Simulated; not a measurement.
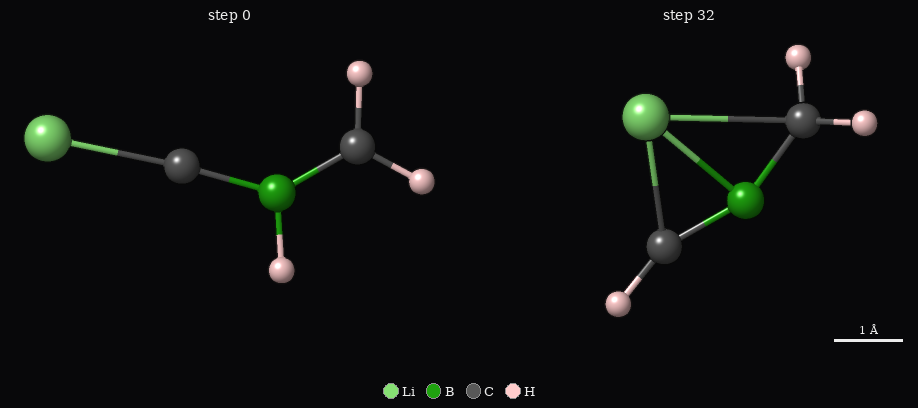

The structure of C2H3BLi (multiplicity 2) before (left) and after (right) a relaxation, at one scale.

Style: ball-and-stick. Shown at a tilt.



All numbers below come from UKS PBE-D4/def2-SVP. Settings: force threshold 0.03 eV/Å; at most 250 steps.

Q: Describe what moved and what it gained.

A: After 30 accepted moves (32 points after the start) the energy has fallen by 276.2 kJ/mol. Largest force component: 4.7 eV/Å at the start, 0.0041 eV/Å at the end. The line search rejected the trial steps at points 15, 27 of the run, counted from 0. The atom that moves furthest after the best rigid fit is the Li atom (2.11 Å). By element the largest moves are Li 2.11 Å, H 1.90 Å, C 1.28 Å, B 0.25 Å. Among the contacts that change: C–Li 4.587 → 2.378 Å, B–Li 3.490 → 2.052 Å, B–H 1.150 → 2.431 Å, C–H 2.137 → 1.091 Å. New bonds form: B–Li (3.49 → 2.05 Å), C–H (2.14 → 1.09 Å), C–Li (4.59 → 2.38 Å). Bonds break: B–H (1.15 → 2.43 Å). Among the angles between lasting bonds that change: Li–C–B 176.0° → 69.1°, C–B–C 134.5° → 154.8°, H–C–H 116.7° → 112.8°. Among other motions, torsion angles change about B–C by about 55°.

Run time: the run behind this (7 atoms in its input) needed 54 s of wall time on 2 threads of Intel Xeon Platinum 8223CL. The command was `dft run in.yaml --threads 2 --pin off --events-out ev --progress --plain --max-ram 4352MiB`. The host was shared, and the program was a development build.
